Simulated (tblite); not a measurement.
**Run report: C3H12ClNSi2, geometry relaxation (part 1 of 3)**

- system: C3H12ClNSi2, SMILES CCN[SiH2]C[SiH2]Cl
- method: GFN2-xTB geometry optimisation, gas phase (tblite 0.8.0)

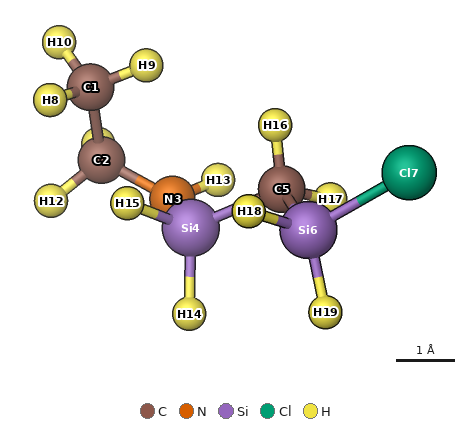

The input geometry (ball-and-stick view, seen at a tilt; atoms are numbered from 1 in the order of the input).

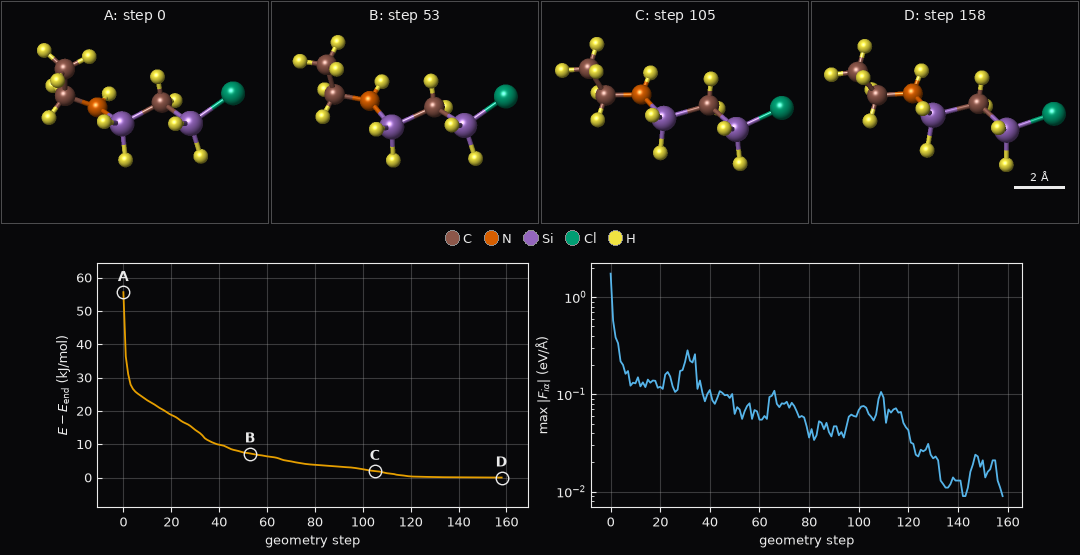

Frames of the relaxation (ball-and-stick view, seen at a tilt) above the curves, on which the letters mark them (steps are counted from 0).

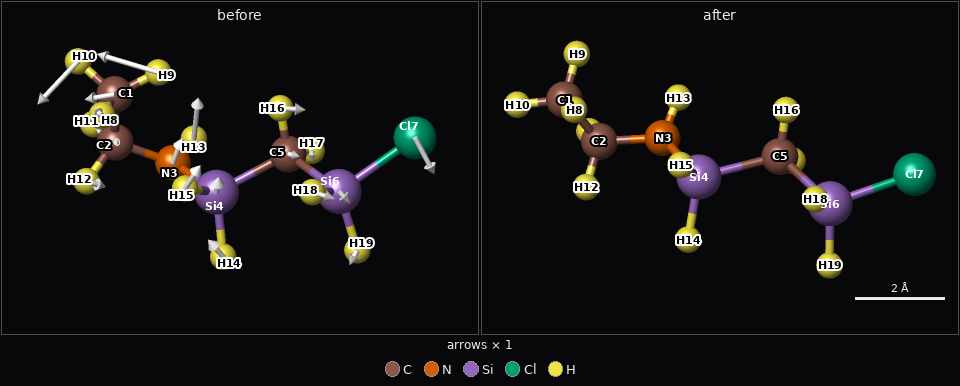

Before (left) and after (right) the relaxation, at one scale (ball-and-stick view, seen at a tilt). The white arrows give the displacements, at true length. After 158 geometry steps the energy has fallen by 55.6 kJ/mol. Largest force component: 1.7 eV/Å at the start, 0.009 eV/Å at the end. H9 moves most after the best rigid fit: 1.54 Å. Largest moves by element: H 1.54 Å, Cl 1.01 Å, C 0.75 Å, N 0.73 Å, Si 0.52 Å. Among the contacts that change: Si6–Cl7 2.104 → 2.024 Å, Si4–C5 1.833 → 1.896 Å, C1–H10 1.138 → 1.087 Å, C5–H16 1.129 → 1.090 Å. Among the angles that change: N3–Si4–C5 112.1° → 105.5°, N3–Si4–H15 110.1° → 116.4°, C2–N3–Si4 117.5° → 122.9°. (Atoms are counted from 1 in the order of the input.)

The input that produced these results follows, with the program's output.

## Input
```
{"job": {"kind": "relax", "xc": "GFN2-xTB", "basis": "xTB"}, "charge": 0, "multiplicity": 1}
C     -2.444600     0.683800     0.637400
C     -2.344900    -0.637100    -0.097500
N     -1.093200    -0.848100    -0.753100
Si     0.339800    -0.816400     0.224200
C      1.556800     0.414900    -0.376800
Si     3.188500     0.306100     0.526400
Cl     4.375700     1.877000    -0.213600
H     -2.314300     0.486800     1.721900
H     -1.704800     1.400700     0.245300
H     -3.502000     1.097600     0.557700
H     -3.158900    -0.663800    -0.842400
H     -2.560900    -1.499000     0.621200
H     -1.025800    -0.458900    -1.696900
H      0.886200    -2.208500     0.229500
H     -0.011200    -0.509500     1.631200
H      1.155100     1.450700    -0.176800
H      1.780000     0.323000    -1.440200
H      2.978200     0.560600     1.957100
H      3.890600    -0.950700     0.268200
```

The first line tells a small driver script what to run in tblite; the rest is the geometry in Å.

Launched with:
```bash
OMP_NUM_THREADS=1 python <driver script> task.json out
```

## Output
```
step      E/eV     max force
  0    -639.93362    1.953
  1    -640.13366    0.747
  2    -640.18871    0.479
  3    -640.22105    0.346
  4    -640.23464    0.247
  5    -640.24319    0.226
  6    -640.24922    0.200
  7    -640.25447    0.202
  8    -640.25970    0.165
  9    -640.26506    0.175
 10    -640.27016    0.164
 11    -640.27456    0.168
 12    -640.27863    0.147
 13    -640.28317    0.155
 14    -640.28831    0.179
 15    -640.29316    0.178
 16    -640.29735    0.174
 17    -640.30157    0.146
 18    -640.30641    0.143
 19    -640.31135    0.143
 20    -640.31542    0.131
 21    -640.31881    0.121
 22    -640.32267    0.163
 23    -640.32785    0.196
 24    -640.33355    0.190
 25    -640.33808    0.166
 26    -640.34154    0.150
 27    -640.34518    0.179
 28    -640.35000    0.254
 29    -640.35600    0.231
 30    -640.36205    0.223
 31    -640.36724    0.291
 32    -640.37220    0.324
 33    -640.37914    0.289
 34    -640.38803    0.272
 35    -640.39297    0.126
 36    -640.39685    0.150
 37    -640.40049    0.131
 38    -640.40354    0.092
 39    -640.40644    0.119
 40    -640.40817    0.118
 41    -640.40977    0.101
 42    -640.41137    0.086
 43    -640.41504    0.104
 44    -640.41835    0.119
 45    -640.42189    0.122
 46    -640.42415    0.114
 47    -640.42578    0.114
 48    -640.42759    0.117
 49    -640.42975    0.129
 50    -640.43193    0.079
 51    -640.43326    0.078
 52    -640.43405    0.074
 53    -640.43553    0.082
 54    -640.43729    0.100
 55    -640.43875    0.082
 56    -640.43968    0.087
 57    -640.44050    0.065
 58    -640.44159    0.082
 59    -640.44313    0.094
 60    -640.44434    0.073
 61    -640.44533    0.070
 62    -640.44623    0.070
 63    -640.44728    0.075
 64    -640.44877    0.117
 65    -640.45103    0.119
 66    -640.45379    0.141
 67    -640.45613    0.111
 68    -640.45759    0.077
 69    -640.45873    0.086
 70    -640.45990    0.089
 71    -640.46156    0.097
 72    -640.46304    0.084
 73    -640.46428    0.087
 74    -640.46541    0.078
 75    -640.46665    0.072
 76    -640.46789    0.062
 77    -640.46884    0.062
 78    -640.46950    0.062
 79    -640.47004    0.054
 80    -640.47064    0.050
 81    -640.47128    0.048
 82    -640.47181    0.041
 83    -640.47223    0.042
 84    -640.47271    0.053
 85    -640.47331    0.054
 86    -640.47396    0.062
 87    -640.47452    0.064
 88    -640.47497    0.054
 89    -640.47544    0.048
 90    -640.47607    0.070
 91    -640.47681    0.074
 92    -640.47749    0.054
 93    -640.47799    0.047
 94    -640.47840    0.043
 95    -640.47889    0.077
 96    -640.47965    0.097
 97    -640.48070    0.090
 98    -640.48188    0.082
 99    -640.48308    0.078
100    -640.48434    0.089
101    -640.48578    0.101
102    -640.48731    0.081
103    -640.48846    0.080
104    -640.48924    0.064
105    -640.48987    0.065
106    -640.49063    0.061
107    -640.49170    0.070
108    -640.49330    0.095
109    -640.49517    0.112
110    -640.49672    0.101
111    -640.49773    0.062
112    -640.49848    0.089
113    -640.49943    0.081
114    -640.50134    0.070
115    -640.50241    0.073
116    -640.50313    0.068
117    -640.50396    0.066
118    -640.50510    0.066
119    -640.50616    0.056
120    -640.50687    0.046
121    -640.50724    0.042
122    -640.50747    0.042
123    -640.50766    0.029
124    -640.50785    0.025
125    -640.50798    0.028
126    -640.50814    0.031
127    -640.50830    0.032
128    -640.50847    0.035
129    -640.50864    0.028
130    -640.50882    0.026
131    -640.50897    0.024
132    -640.50909    0.021
133    -640.50917    0.015
134    -640.50922    0.013
135    -640.50925    0.011
136    -640.50929    0.012
137    -640.50932    0.016
138    -640.50936    0.016
139    -640.50939    0.014
140    -640.50942    0.013
141    -640.50946    0.013
142    -640.50949    0.013
143    -640.50951    0.010
144    -640.50953    0.012
145    -640.50956    0.016
146    -640.50961    0.021
147    -640.50967    0.027
148    -640.50974    0.026
149    -640.50981    0.020
150    -640.50988    0.021
151    -640.50994    0.016
152    -640.50999    0.017
153    -640.51005    0.018
154    -640.51011    0.022
155    -640.51018    0.022
156    -640.51025    0.016
157    -640.51028    0.013
158    -640.51031    0.010
```

## Trajectory as extended XYZ (Å, eV, eV/Å), 25 of the 159 frames kept, from step=0 to step=158
```
19
Properties=species:S:1:pos:R:3:forces:R:3 step=0 energy=-639.93362
C    -2.4446    0.6838    0.6374   -1.2730   0.5850   1.0170
C    -2.3449   -0.6371   -0.0975   -1.2420  -0.9450  -0.0740
N    -1.0932   -0.8481   -0.7531    0.8620   0.0210  -0.1080
Si    0.3398   -0.8164    0.2242   -1.0760  -1.5540   0.4910
C     1.5568    0.4149   -0.3768    0.5750   1.7470  -0.2600
Si    3.1885    0.3061    0.5264    0.8360   0.6570   0.1040
Cl    4.3757    1.8770   -0.2136   -0.4450  -0.7120   0.3520
H    -2.3143    0.4868    1.7219    0.3110   0.5040  -0.6640
H    -1.7048    1.4007    0.2453   -0.5440  -0.2910   0.3680
H    -3.5020    1.0976    0.5577    1.3410  -0.2630  -0.0920
H    -3.1589   -0.6638   -0.8424    0.2630  -0.1880   0.0040
H    -2.5609   -1.4990    0.6212    0.4640   0.9150  -0.8280
H    -1.0258   -0.4589   -1.6969   -0.2500  -0.1370   0.6000
H     0.8862   -2.2085    0.2295   -0.0920   0.3680  -0.0540
H    -0.0112   -0.5095    1.6312    0.1220  -0.0280  -0.2580
H     1.1551    1.4507   -0.1768    0.3160  -0.8700  -0.4830
H     1.7800    0.3230   -1.4402   -0.3210   0.1220  -0.0100
H     2.9782    0.5606    1.9571    0.1550  -0.0460  -0.1390
H     3.8906   -0.9507    0.2682   -0.0040   0.1150   0.0350
19
Properties=species:S:1:pos:R:3:forces:R:3 step=7 energy=-640.25447
C    -2.4911    0.6782    0.6596   -0.0610   0.0990  -0.0090
C    -2.3852   -0.6448   -0.1138   -0.0380  -0.0370   0.0880
N    -1.0899   -0.8477   -0.7242   -0.0060   0.0530   0.0100
Si    0.3374   -0.8588    0.2384   -0.0650  -0.1740   0.0790
C     1.5773    0.4325   -0.3723   -0.0200   0.1020  -0.0660
Si    3.2229    0.3390    0.5314    0.0300   0.0890  -0.0250
Cl    4.3782    1.8376   -0.1846    0.0750  -0.0240   0.0490
H    -2.2755    0.5341    1.7172   -0.0790  -0.0030  -0.1160
H    -1.7609    1.3854    0.2744   -0.0480   0.0320  -0.0790
H    -3.4797    1.1177    0.5513   -0.0130  -0.0450   0.0920
H    -3.1605   -0.6956   -0.8857    0.1080  -0.0040   0.0420
H    -2.5380   -1.4750    0.5782   -0.1090  -0.0400  -0.0090
H    -1.0450   -0.4549   -1.6508    0.0470   0.0610  -0.0050
H     0.8962   -2.2191    0.2173    0.0050   0.0470  -0.0460
H    -0.0008   -0.5179    1.6247    0.0510  -0.0500   0.0110
H     1.1585    1.4302   -0.2291   -0.0340   0.0040   0.0060
H     1.7359    0.3379   -1.4442    0.0060  -0.0920  -0.0780
H     3.0143    0.5578    1.9580    0.0870   0.0100   0.0500
H     3.8960   -0.9274    0.2770    0.0640  -0.0290   0.0060
19
Properties=species:S:1:pos:R:3:forces:R:3 step=13 energy=-640.28317
C    -2.5240    0.6875    0.6473   -0.0620   0.0600   0.0820
C    -2.3988   -0.6432   -0.1035   -0.0430  -0.0580  -0.0630
N    -1.0919   -0.8262   -0.6937    0.0820  -0.0380   0.0000
Si    0.3444   -0.8811    0.2506    0.0690   0.0350   0.0410
C     1.5722    0.4290   -0.3847    0.0520   0.0330   0.0350
Si    3.2310    0.3595    0.5246   -0.0780  -0.0850  -0.0030
Cl    4.4378    1.8269   -0.1524    0.0540   0.0790  -0.0400
H    -2.2869    0.5550    1.6967    0.0660  -0.0090   0.0710
H    -1.8169    1.4029    0.2356   -0.0570   0.0270  -0.0640
H    -3.5205    1.1149    0.5847   -0.0790  -0.0940  -0.0720
H    -3.1372   -0.7075   -0.9022   -0.1220   0.0670  -0.0690
H    -2.5837   -1.4840    0.5714    0.0380   0.0850   0.0450
H    -1.0333   -0.4190   -1.6145   -0.0010   0.0330   0.0340
H     0.9157   -2.2339    0.1835   -0.0150   0.0390  -0.0290
H     0.0303   -0.5547    1.6444    0.0360  -0.0580   0.0280
H     1.1355    1.4260   -0.2573    0.0520  -0.1330  -0.0230
H     1.7158    0.3011   -1.4612    0.0540  -0.0070   0.1230
H     3.0804    0.5630    1.9665   -0.0300   0.0250  -0.0610
H     3.9203   -0.9070    0.2871   -0.0150  -0.0030  -0.0320
19
Properties=species:S:1:pos:R:3:forces:R:3 step=20 energy=-640.31542
C    -2.5864    0.7005    0.6376    0.0140  -0.0500  -0.0690
C    -2.4235   -0.6298   -0.1067    0.0810   0.0040  -0.0070
N    -1.0921   -0.8081   -0.6510    0.0290   0.0460   0.0110
Si    0.3552   -0.8997    0.2835    0.0500   0.1010  -0.0670
C     1.5910    0.4048   -0.3692    0.0400  -0.0360   0.0220
Si    3.2665    0.3726    0.5127   -0.0210  -0.0580   0.0360
Cl    4.5121    1.8368   -0.1354   -0.0990  -0.0450  -0.0430
H    -2.2699    0.5910    1.6724   -0.0460   0.0870  -0.0640
H    -1.9547    1.4475    0.1621   -0.0960   0.0730   0.0180
H    -3.6205    1.0331    0.5995    0.0260   0.0150   0.1200
H    -3.1434   -0.6795   -0.9308    0.0580  -0.0690   0.0600
H    -2.6218   -1.4544    0.5816   -0.0160  -0.0350  -0.0680
H    -1.0037   -0.3488   -1.5458   -0.0130   0.0120   0.0150
H     0.9354   -2.2340    0.1200   -0.0090  -0.0920   0.0030
H     0.0976   -0.6418    1.7020   -0.0170  -0.0100   0.0000
H     1.1321    1.3922   -0.2892    0.0820   0.0070   0.0320
H     1.7477    0.2371   -1.4368   -0.0080  -0.0140   0.0340
H     3.1256    0.5926    1.9517   -0.0310   0.0020  -0.0210
H     3.9431   -0.9028    0.2647   -0.0220   0.0630  -0.0110
19
Properties=species:S:1:pos:R:3:forces:R:3 step=26 energy=-640.34154
C    -2.6486    0.7168    0.6158    0.0030  -0.0340   0.0300
C    -2.4201   -0.6183   -0.1075   -0.0070   0.0730   0.0140
N    -1.0707   -0.7649   -0.6131   -0.0600   0.0900  -0.0020
Si    0.3822   -0.9162    0.3044   -0.0700  -0.0080  -0.0440
C     1.6250    0.3757   -0.3471   -0.0520  -0.0410  -0.0370
Si    3.2944    0.3639    0.5233    0.0420  -0.0010   0.0020
Cl    4.5133    1.8295   -0.1608   -0.0420   0.0110  -0.0400
H    -2.2540    0.6717    1.6257    0.0450  -0.0220   0.0430
H    -2.1384    1.5298    0.1005   -0.0640  -0.1000  -0.0910
H    -3.7082    0.9530    0.6679   -0.0170  -0.0400   0.0140
H    -3.1176   -0.6945   -0.9481    0.0600   0.0060  -0.0430
H    -2.6397   -1.4538    0.5623    0.1060   0.0670   0.0700
H    -0.9795   -0.2722   -1.4889    0.0570   0.0290  -0.0240
H     0.9330   -2.2590    0.0709   -0.0220  -0.0150   0.0330
H     0.1498   -0.7247    1.7385   -0.0210   0.0210  -0.0240
H     1.1884    1.3716   -0.2953   -0.0520   0.0550   0.0340
H     1.7835    0.1761   -1.4061   -0.0010   0.0060  -0.0790
H     3.1329    0.6223    1.9491    0.0300  -0.0470   0.0630
H     3.9647   -0.8975    0.2312    0.0640  -0.0500   0.0800
19
Properties=species:S:1:pos:R:3:forces:R:3 step=33 energy=-640.37914
C    -2.7335    0.7266    0.6049   -0.0450   0.1430   0.0440
C    -2.4049   -0.5831   -0.1069    0.0110  -0.0650  -0.0160
N    -1.0458   -0.6337   -0.5811    0.1720  -0.0080  -0.0130
Si    0.3924   -0.9319    0.3005    0.0920  -0.2130   0.1720
C     1.6580    0.3336   -0.3421   -0.0220   0.0240   0.0010
Si    3.3221    0.3279    0.5428   -0.0270   0.0560  -0.0750
Cl    4.4494    1.8205   -0.2359    0.0350   0.0170   0.0280
H    -2.2072    0.7737    1.5591   -0.0220   0.0360  -0.1550
H    -2.4171    1.5623   -0.0176   -0.0210   0.0230   0.0780
H    -3.8038    0.8223    0.7917    0.1060  -0.0850  -0.0250
H    -3.0541   -0.7164   -0.9741   -0.2020  -0.0130   0.0150
H    -2.5671   -1.4129    0.5799    0.0250  -0.1090   0.0160
H    -0.9258   -0.1456   -1.4534   -0.0940   0.1090  -0.0540
H     0.8935   -2.3068    0.0472   -0.0930   0.1940   0.0240
H     0.1798   -0.7950    1.7487   -0.0120   0.0460  -0.0890
H     1.2397    1.3419   -0.2808   -0.0390  -0.0890  -0.0180
H     1.8116    0.1337   -1.4041    0.0360   0.0460   0.0150
H     3.1659    0.6044    1.9693    0.0470  -0.0380  -0.0210
H     4.0369   -0.9122    0.2748    0.0530  -0.0750   0.0730
19
Properties=species:S:1:pos:R:3:forces:R:3 step=40 energy=-640.40817
C    -2.7938    0.7343    0.5807   -0.0720   0.0310   0.0380
C    -2.3852   -0.5657   -0.1132   -0.0300  -0.0050   0.0290
N    -1.0178   -0.5269   -0.5620   -0.0010  -0.0650  -0.0990
Si    0.3983   -0.9489    0.3056    0.0000  -0.0070  -0.0020
C     1.6830    0.2924   -0.3388    0.0470   0.0250   0.0150
Si    3.3542    0.3043    0.5367   -0.0340  -0.0150   0.0300
Cl    4.4261    1.8188   -0.2764    0.0640  -0.0120   0.0330
H    -2.1748    0.8845    1.4631   -0.0270   0.0200  -0.0450
H    -2.6646    1.5885   -0.0850    0.0130  -0.1110   0.0300
H    -3.8379    0.6881    0.8834    0.0280   0.0060   0.0100
H    -3.0514   -0.7502   -0.9637    0.0380  -0.0100  -0.0080
H    -2.4899   -1.4008    0.5804   -0.0020  -0.0100   0.0570
H    -0.9122    0.0003   -1.4137    0.0010   0.0820   0.0060
H     0.8428   -2.3262    0.0299   -0.0410   0.0140  -0.0050
H     0.1928   -0.8231    1.7532   -0.0120   0.0460  -0.0350
H     1.2463    1.2923   -0.2708    0.0580  -0.0310  -0.0150
H     1.8429    0.1081   -1.4030   -0.0070  -0.0040   0.0340
H     3.2234    0.5729    1.9682   -0.0040   0.0310  -0.0260
H     4.1081   -0.9334    0.3483   -0.0190   0.0140  -0.0470
19
Properties=species:S:1:pos:R:3:forces:R:3 step=46 energy=-640.42415
C    -2.8189    0.7221    0.5776    0.0130  -0.0120  -0.0440
C    -2.3774   -0.5735   -0.1094    0.0020  -0.0140  -0.0210
N    -1.0223   -0.5266   -0.6053   -0.0080   0.0570   0.0980
Si    0.3849   -0.9409    0.2886    0.0100   0.0220   0.0060
C     1.7039    0.2740   -0.3322    0.0080   0.0310  -0.0220
Si    3.3746    0.2943    0.5400    0.0060  -0.0140   0.0260
Cl    4.4668    1.8040   -0.2596    0.0240  -0.0270   0.0100
H    -2.1738    0.9471    1.4245    0.0020  -0.0820  -0.0260
H    -2.7660    1.5571   -0.1172   -0.0060   0.0050  -0.0400
H    -3.8443    0.6297    0.9291    0.0360  -0.0060  -0.0050
H    -3.0469   -0.7860   -0.9505   -0.0660  -0.0070   0.0330
H    -2.4490   -1.4000    0.6002    0.0410  -0.0040  -0.0250
H    -0.9221    0.1234   -1.3721   -0.0500  -0.0080   0.0660
H     0.7873   -2.3270    0.0208   -0.0250  -0.0360  -0.0160
H     0.1842   -0.7891    1.7331   -0.0110   0.0290   0.0270
H     1.2745    1.2749   -0.2645    0.0390   0.0550  -0.0500
H     1.8644    0.0845   -1.3938    0.0030   0.0180  -0.0250
H     3.2448    0.5836    1.9641   -0.0160   0.0140   0.0430
H     4.1255   -0.9424    0.3494   -0.0030  -0.0220  -0.0350
19
Properties=species:S:1:pos:R:3:forces:R:3 step=53 energy=-640.43553
C    -2.8381    0.7086    0.5652    0.0360  -0.0510  -0.0070
C    -2.3815   -0.5856   -0.1050    0.0520  -0.0410  -0.0480
N    -1.0280   -0.5008   -0.6026   -0.0090   0.0230   0.0430
Si    0.3832   -0.9235    0.2841   -0.0300   0.0560  -0.0140
C     1.7208    0.2787   -0.3384   -0.0360  -0.0320  -0.0020
Si    3.3840    0.2832    0.5520    0.0470   0.0290  -0.0500
Cl    4.5140    1.7768   -0.2365   -0.0150  -0.0380   0.0160
H    -2.1659    0.9488    1.3848   -0.0090   0.0380   0.0070
H    -2.8259    1.5267   -0.1530   -0.0050  -0.0020   0.0430
H    -3.8457    0.5953    0.9537   -0.0340   0.0260   0.0060
H    -3.0605   -0.8181   -0.9341    0.0210  -0.0490  -0.0010
H    -2.4183   -1.4079    0.6113   -0.0100   0.0040  -0.0170
H    -0.9439    0.2056   -1.3183   -0.0150   0.0040  -0.0040
H     0.7372   -2.3254    0.0096   -0.0020   0.0550   0.0170
H     0.1821   -0.7564    1.7298    0.0350   0.0010   0.0070
H     1.3126    1.2891   -0.2888   -0.0130   0.0340  -0.0210
H     1.8838    0.0754   -1.3972    0.0290   0.0060  -0.0150
H     3.2526    0.5932    1.9730   -0.0160  -0.0400   0.0090
H     4.1276   -0.9544    0.3334   -0.0260  -0.0240   0.0310
```

Time and hardware: the GFN2-xTB geometry optimisation behind this (19 atoms in its input) needed 2.5 s of wall time on one thread of Arm Neoverse N1, with a peak memory of 0.18 GiB. The host was shared, so the time is rough.
